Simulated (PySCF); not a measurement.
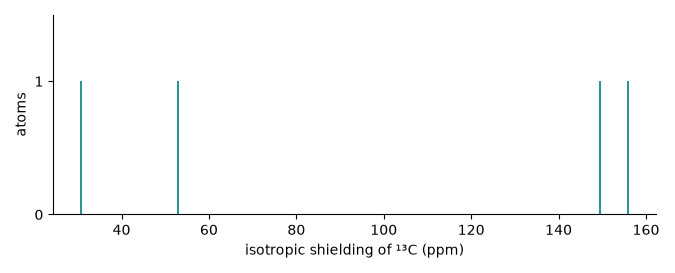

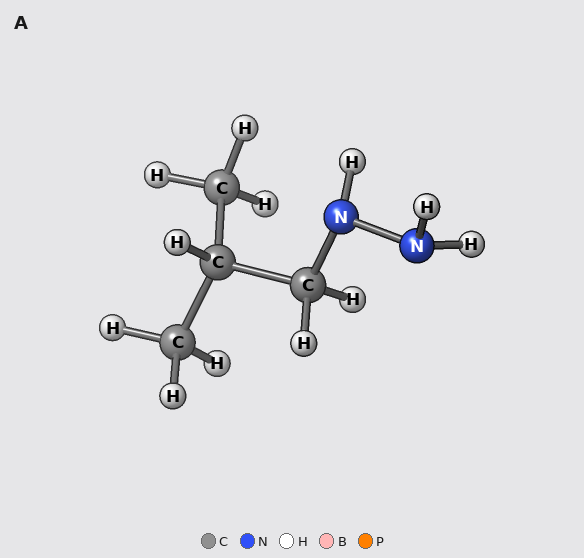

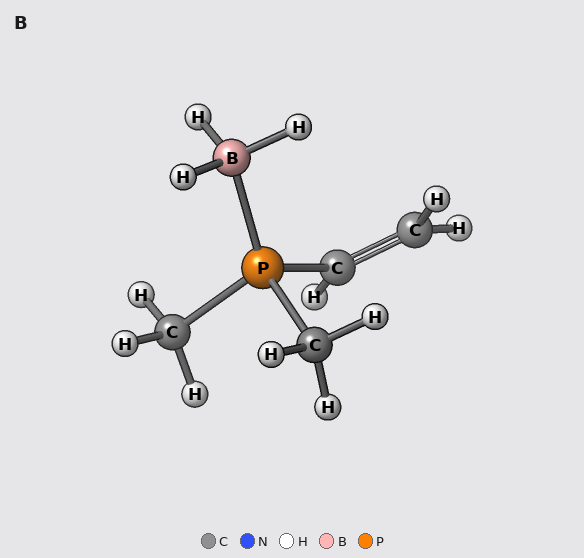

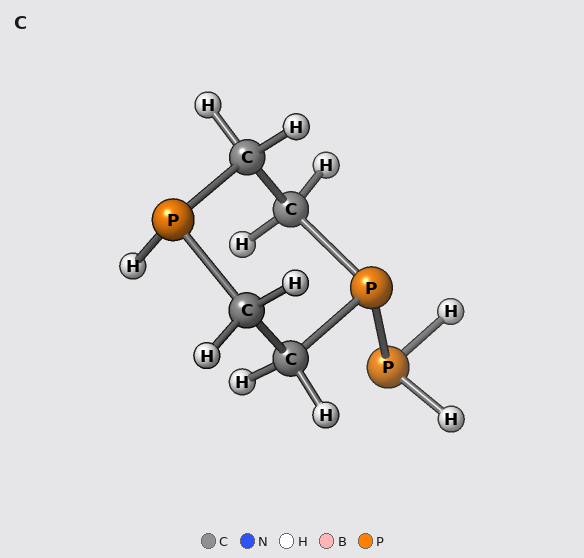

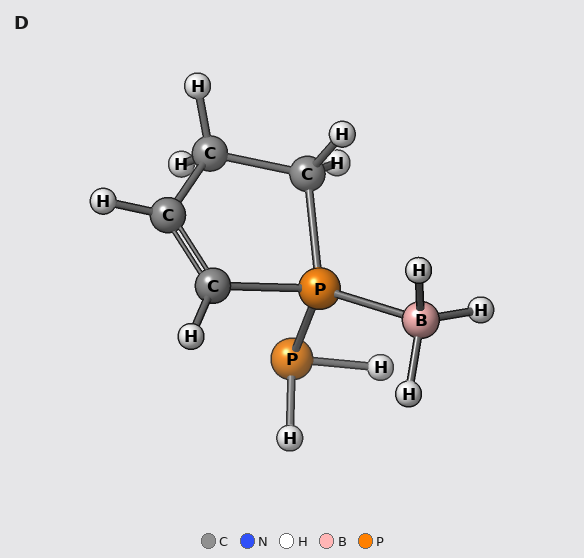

The sticks are computed shieldings of one of the molecules, for one fixed geometry (GFN2-xTB) with near-equal lines merged to their mean. Low shielding means a high chemical shift. Method: GIAO PBE0/pcSseg-1 NMR shielding, non-relativistic, gas phase (PySCF 2.14.0).

Which molecule gives this pattern?

Answer. D, `[BH3-][P@@+]1(P)C=CCC1`. Its 4 C atoms give lines at 30.6, 53.0, 149.5, 155.9 ppm.

The geometry is semi-empirical. Around B, P such bond lengths and angles can be off by a tenth of an ångström or more and by several degrees, and values that hang on the shape move with them.

Timing: 4 timed runs behind this (PBE0/pcSseg-1 NMR shielding; inputs of 18 atoms) needed 48 to 90 s of wall time each, on one thread (processor not recorded).
